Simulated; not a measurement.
# SnH$_{6}$O: geometry relaxation (part 1 of 2)

The run: geometry relaxation of SnH$_{6}$O. Method and program: RKS PBE-D4/def2-TZVP.

It belongs to a series of runs on one base structure; here: end point B relaxed.

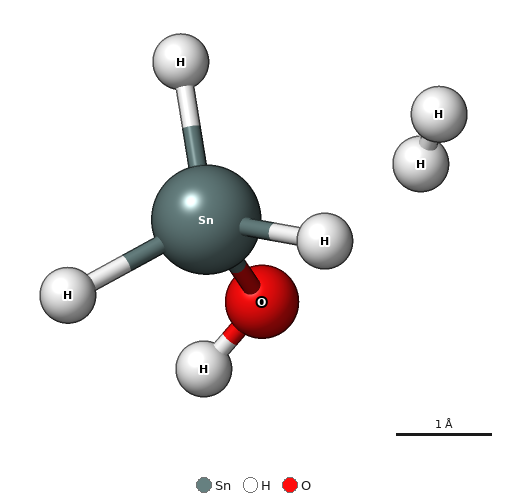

**Figure 1.** The starting structure (ball-and-stick view, seen at a tilt). Sticks mark near contacts. Bond lengths as drawn: H–H 0.71 Å, H–O 0.97 Å, H–Sn 1.72 to 1.73 Å and O–Sn 1.98 Å.

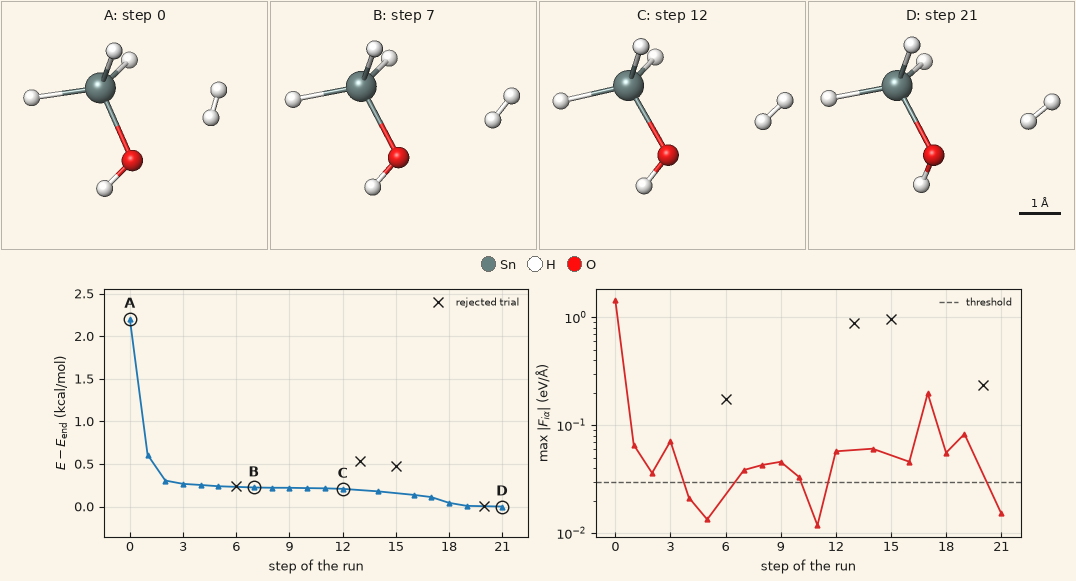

**Figure 2.** Frames of the relaxation (ball-and-stick view, seen on its broad side) above the curves, on which the letters mark them (the first geometry is step 0 here and step 1 in the log).

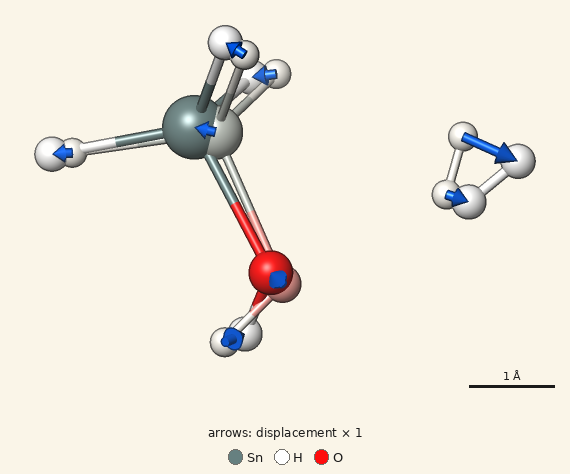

**Figure 3.** Start (faint) and end (solid) with the displacements as blue arrows, at true length (ball-and-stick view, seen on its broad side). The two geometries are laid on each other by the best rigid fit. The atom that moves furthest after the best rigid fit is H2 (0.72 Å). Largest moves by element: H 0.72 Å, O 0.30 Å, Sn 0.26 Å. Distances before and after: H2–H8 0.714 → 0.755 Å, Sn1–O6 1.977 → 2.001 Å, Sn1–H4 1.717 → 1.711 Å, Sn1–H3 1.717 → 1.723 Å. Among the angles that change: H4–Sn1–O6 107.4° → 102.8°. Over 21 geometry steps the energy falls by 2.20 kcal/mol. The largest force component goes from 1.4 to 0.015 eV/Å. The line search rejected the trial steps at points 6, 13, 15, 20 (counted from 0) and went back. (Atoms are counted from 1 in the order of the input.)

The input and output of the run follow.

## Input
```yaml
crystal:
  periodic: [false, false, false]
  atoms:
    - { symbol: Sn, position_ang: [-0.44216, -0.174481, -0.431815] }
    - { symbol: H, position_ang: [-0.036321, 0.865949, 2.292472] }
    - { symbol: H, position_ang: [0.988273, -0.876321, 0.208053] }
    - { symbol: H, position_ang: [-0.311655, 1.531272, -0.580596] }
    - { symbol: H, position_ang: [-0.900457, -0.910573, -1.924208] }
    - { symbol: O, position_ang: [-1.907782, -0.546194, 0.841613] }
    - { symbol: H, position_ang: [-2.61511, -1.061301, 0.419523] }
    - { symbol: H, position_ang: [-0.671488, 0.541949, 2.320859] }
basis:
  gaussian: { orbitals: def2-TZVP }
hamiltonian:
  xc: pbe
  dispersion: d4
relax:
  f_tol: 0.03
  max_steps: 50
```

Launched with:
```bash
dft run input.yaml --threads 4 --pin off --max-ram 5120MiB --backend cpu --events-out ev --progress --plain --runs-dir out
```

## Log
```
The last accepted step is kept in [file] (removed where the run ends without a failure and the disk answers)
Engine: dft, aarch64-unknown-linux-gnu
Functional definition: PBE
  parameter kappa = 0.804
  parameter beta = 0.06672455060314922
  exchange = pbe_x(kappa = kappa, mu = beta*pi^2/3)
  correlation = pbe_c(beta = beta)
803 factors; their error is unknown
mean field evaluation 1: about -7965.8942 eV, gradient 6.7e1 eV
mean field evaluation 2: about -7849.9627 eV, gradient 1.8e2 eV
mean field evaluation 4: about -7973.1223 eV, gradient 1.5e1 eV
mean field evaluation 8: about -7973.5084 eV, gradient 2.6e-1 eV
mean field evaluation 16: about -7973.4990 eV, gradient 1.4e-4 eV
mean field -7973.49903887 eV, -293.0206850468 hartree, gradient 4.6e-5 eV, S^2 0.000000; 0 other end points of the search recorded, 0 dependent functions left out
the calculation of the forces begins
reference -7973.49908965 eV, -293.0206869127 hartree; 18, 18 occupied and 99, 99 virtual orbitals, 803 factors
relax step   1: F+E_penalty+E_count = -7973.60750455 eV  Δ(F+E_penalty+E_count) = +0.000e0 eV  max|allowed force component| = 1.447e0 eV/Å  Δτ_max = 0.0000 Å  (26 SCF iters, accepted)
these checks for a lower state are left out or cut short: starts, cluster_reference, orbital_swaps, neighbouring_geometries, increment
803 factors; their error is unknown
mean field -7973.57075642 eV, -293.0233206180 hartree, gradient 2.0e-5 eV, S^2 0.000000; 0 other end points of the search recorded, 0 dependent functions left out
[... from here on the field's lines of each further geometry are left out, up to the last ...]
relax step   2: F+E_penalty+E_count = -7973.67670867 eV  Δ(F+E_penalty+E_count) = -6.920e-2 eV  max|allowed force component| = 6.588e-2 eV/Å  Δτ_max = 0.1948 Å  (28 SCF iters, accepted)
relax step   3: F+E_penalty+E_count = -7973.68983791 eV  Δ(F+E_penalty+E_count) = -1.313e-2 eV  max|allowed force component| = 3.603e-2 eV/Å  Δτ_max = 0.1907 Å  (27 SCF iters, accepted)
relax step   4: F+E_penalty+E_count = -7973.69152069 eV  Δ(F+E_penalty+E_count) = -1.683e-3 eV  max|allowed force component| = 7.112e-2 eV/Å  Δτ_max = 0.1009 Å  (28 SCF iters, accepted)
relax step   5: F+E_penalty+E_count = -7973.69208834 eV  Δ(F+E_penalty+E_count) = -5.677e-4 eV  max|allowed force component| = 2.133e-2 eV/Å  Δτ_max = 0.0368 Å  (28 SCF iters, accepted)
relax step   6: F+E_penalty+E_count = -7973.69273859 eV  Δ(F+E_penalty+E_count) = -6.503e-4 eV  max|allowed force component| = 1.337e-2 eV/Å  Δτ_max = 0.0642 Å  (29 SCF iters, accepted)
relax step   7: F+E_penalty+E_count = -7973.69241046 eV  Δ(F+E_penalty+E_count) = +3.281e-4 eV  max|allowed force component| = 1.768e-1 eV/Å  Δτ_max = 0.1407 Å  (27 SCF iters, rejected (line search))
relax step   8: F+E_penalty+E_count = -7973.69336414 eV  Δ(F+E_penalty+E_count) = -6.255e-4 eV  max|allowed force component| = 3.842e-2 eV/Å  Δτ_max = 0.0687 Å  (29 SCF iters, accepted)
relax step   9: F+E_penalty+E_count = -7973.69350173 eV  Δ(F+E_penalty+E_count) = -1.376e-4 eV  max|allowed force component| = 4.280e-2 eV/Å  Δτ_max = 0.0457 Å  (29 SCF iters, accepted)
relax step  10: F+E_penalty+E_count = -7973.69352512 eV  Δ(F+E_penalty+E_count) = -2.339e-5 eV  max|allowed force component| = 4.578e-2 eV/Å  Δτ_max = 0.0357 Å  (28 SCF iters, accepted)
relax step  11: F+E_penalty+E_count = -7973.69368056 eV  Δ(F+E_penalty+E_count) = -1.554e-4 eV  max|allowed force component| = 3.310e-2 eV/Å  Δτ_max = 0.0188 Å  (28 SCF iters, accepted)
relax step  12: F+E_penalty+E_count = -7973.69379930 eV  Δ(F+E_penalty+E_count) = -1.187e-4 eV  max|allowed force component| = 1.180e-2 eV/Å  Δτ_max = 0.0174 Å  (29 SCF iters, accepted)
relax step  13: F+E_penalty+E_count = -7973.69406286 eV  Δ(F+E_penalty+E_count) = -2.636e-4 eV  max|allowed force component| = 5.726e-2 eV/Å  Δτ_max = 0.0357 Å  (28 SCF iters, accepted)
relax step  14: F+E_penalty+E_count = -7973.67980131 eV  Δ(F+E_penalty+E_count) = +1.426e-2 eV  max|allowed force component| = 8.867e-1 eV/Å  Δτ_max = 0.1267 Å  (28 SCF iters, rejected (line search))
relax step  15: F+E_penalty+E_count = -7973.69533763 eV  Δ(F+E_penalty+E_count) = -1.275e-3 eV  max|allowed force component| = 6.056e-2 eV/Å  Δτ_max = 0.0634 Å  (27 SCF iters, accepted)
relax step  16: F+E_penalty+E_count = -7973.68253460 eV  Δ(F+E_penalty+E_count) = +1.280e-2 eV  max|allowed force component| = 9.631e-1 eV/Å  Δτ_max = 0.0975 Å  (27 SCF iters, rejected (line search))
relax step  17: F+E_penalty+E_count = -7973.69712312 eV  Δ(F+E_penalty+E_count) = -1.785e-3 eV  max|allowed force component| = 4.584e-2 eV/Å  Δτ_max = 0.0488 Å  (28 SCF iters, accepted)
relax step  18: F+E_penalty+E_count = -7973.69824521 eV  Δ(F+E_penalty+E_count) = -1.122e-3 eV  max|allowed force component| = 1.972e-1 eV/Å  Δτ_max = 0.0488 Å  (28 SCF iters, accepted)
relax step  19: F+E_penalty+E_count = -7973.70117953 eV  Δ(F+E_penalty+E_count) = -2.934e-3 eV  max|allowed force component| = 5.555e-2 eV/Å  Δτ_max = 0.0750 Å  (28 SCF iters, accepted)
relax step  20: F+E_penalty+E_count = -7973.70272416 eV  Δ(F+E_penalty+E_count) = -1.545e-3 eV  max|allowed force component| = 8.294e-2 eV/Å  Δτ_max = 0.0863 Å  (27 SCF iters, accepted)
relax step  21: F+E_penalty+E_count = -7973.70253791 eV  Δ(F+E_penalty+E_count) = +1.863e-4 eV  max|allowed force component| = 2.377e-1 eV/Å  Δτ_max = 0.0163 Å  (29 SCF iters, rejected (line search))
the calculation of the forces begins
reference -7973.60385955 eV, -293.0245371356 hartree; 18, 18 occupied and 99, 99 virtual orbitals, 803 factors
relax step  22: F+E_penalty+E_count = -7973.70306802 eV  Δ(F+E_penalty+E_count) = -3.439e-4 eV  max|allowed force component| = 1.523e-2 eV/Å  Δτ_max = 0.0078 Å  (30 SCF iters, accepted)
803 factors; their error is unknown
mean field -7973.60380694 eV, -293.0245352023 hartree, gradient 6.5e-5 eV, S^2 0.000000; 1 other end points of the search recorded, 0 dependent functions left out
the calculation of the forces begins
reference -7973.60385955 eV, -293.0245371356 hartree; 18, 18 occupied and 99, 99 virtual orbitals, 803 factors
Total energy: -7973.70312063 eV, -293.0281849131 hartree
Atom 0 at    -0.457342    -0.215173    -0.689936 Å, force     0.008579     0.007872     0.002398 eV/Å
Atom 1 at    -0.169249     0.992828     2.978255 Å, force     0.001523    -0.001872     0.005734 eV/Å
Atom 2 at     0.920429    -1.033544    -0.057618 Å, force    -0.006698    -0.004825    -0.001981 eV/Å
Atom 3 at    -0.206201     1.470920    -0.839444 Å, force    -0.002143    -0.001362    -0.002900 eV/Å
Atom 4 at    -1.005376    -0.953238    -2.146856 Å, force     0.002703    -0.000537    -0.008490 eV/Å
Atom 5 at    -1.939482    -0.323998     0.649624 Å, force    -0.013952    -0.015229    -0.006008 eV/Å
Atom 6 at    -2.327759    -1.214881     0.668847 Å, force     0.009774     0.010912     0.009819 eV/Å
Atom 7 at    -0.711720     0.647387     2.583029 Å, force     0.000214     0.005041     0.001429 eV/Å
Dipole moment:     0.128256    -0.246641    -0.258941 e Å
```

## Trajectory as extended XYZ (Å, eV, eV/Å), 22 frames, from step=1 to step=22
```
8
Properties=species:S:1:pos:R:3:forces:R:3 step=1 energy=-7973.60750
Sn   -0.4422   -0.1745   -0.4318    0.3534   0.0464  -0.4446
H    -0.0363    0.8659    2.2925    1.4475   0.7764   0.0553
H     0.9883   -0.8763    0.2081    0.0007  -0.0031  -0.0013
H    -0.3117    1.5313   -0.5806    0.0003   0.0027   0.0024
H    -0.9005   -0.9106   -1.9242    0.0001   0.0006  -0.0002
O    -1.9078   -0.5462    0.8416   -0.4393  -0.1555   0.2451
H    -2.6151   -1.0613    0.4195    0.0054   0.0038   0.0032
H    -0.6715    0.5419    2.3209   -1.3681  -0.6714   0.1400
8
Properties=species:S:1:pos:R:3:forces:R:3 step=2 energy=-7973.67671
Sn   -0.4499   -0.1962   -0.4884    0.0454   0.0121  -0.0437
H     0.0163    0.9463    2.4619   -0.0202   0.0034   0.0414
H     0.9781   -0.8863    0.1742   -0.0281  -0.0141  -0.0179
H    -0.3157    1.5135   -0.6074   -0.0214  -0.0262  -0.0142
H    -0.9083   -0.9302   -1.9763    0.0087  -0.0057  -0.0401
O    -1.9326   -0.5732    0.7991   -0.0265   0.0063   0.0659
H    -2.6408   -1.0878    0.3793    0.0091  -0.0072  -0.0349
H    -0.6438    0.5842    2.4034    0.0330   0.0314   0.0435
8
Properties=species:S:1:pos:R:3:forces:R:3 step=3 energy=-7973.68984
Sn   -0.4550   -0.2176   -0.5484   -0.0091  -0.0159  -0.0360
H     0.0215    1.0058    2.6430   -0.0164  -0.0029   0.0160
H     0.9630   -0.9280    0.1078    0.0108   0.0109   0.0004
H    -0.3387    1.4899   -0.6786    0.0159   0.0049   0.0040
H    -0.9084   -0.9474   -2.0432   -0.0077  -0.0024   0.0063
O    -1.9189   -0.5765    0.7674   -0.0019   0.0030   0.0144
H    -2.6321   -1.0919    0.3569   -0.0082  -0.0080  -0.0101
H    -0.6281    0.6361    2.5411    0.0167   0.0103   0.0050
8
Properties=species:S:1:pos:R:3:forces:R:3 step=4 energy=-7973.69152
Sn   -0.4603   -0.2286   -0.5757   -0.0034  -0.0034  -0.0063
H     0.0213    1.0365    2.7391   -0.0711  -0.0409  -0.0136
H     0.9635   -0.9295    0.0796    0.0019  -0.0061  -0.0030
H    -0.3314    1.4789   -0.7019   -0.0030   0.0013  -0.0052
H    -0.9242   -0.9618   -2.0652    0.0000   0.0024   0.0050
O    -1.9189   -0.5829    0.7482    0.0173   0.0125   0.0097
H    -2.6340   -1.0987    0.3414   -0.0043  -0.0046  -0.0061
H    -0.6127    0.6563    2.5804    0.0626   0.0388   0.0196
8
Properties=species:S:1:pos:R:3:forces:R:3 step=5 energy=-7973.69209
Sn   -0.4588   -0.2327   -0.5911    0.0090   0.0084   0.0110
H     0.0091    1.0417    2.7735   -0.0213  -0.0111  -0.0006
H     0.9668   -0.9355    0.0591   -0.0004  -0.0018  -0.0071
H    -0.3287    1.4748   -0.7219    0.0001  -0.0033  -0.0063
H    -0.9315   -0.9682   -2.0760   -0.0054  -0.0021   0.0012
O    -1.9068   -0.5769    0.7466    0.0057   0.0035   0.0013
H    -2.6264   -1.0933    0.3482   -0.0021  -0.0018  -0.0008
H    -0.6203    0.6605    2.6076    0.0145   0.0081   0.0012
```

Run time: the PBE-D4/def2-TZVP relaxation behind this (8 atoms in its input) needed 14 s of wall time on 4 threads of Arm Neoverse V2, with a peak memory of 0.18 GiB. The host was shared, and the program was a development build.
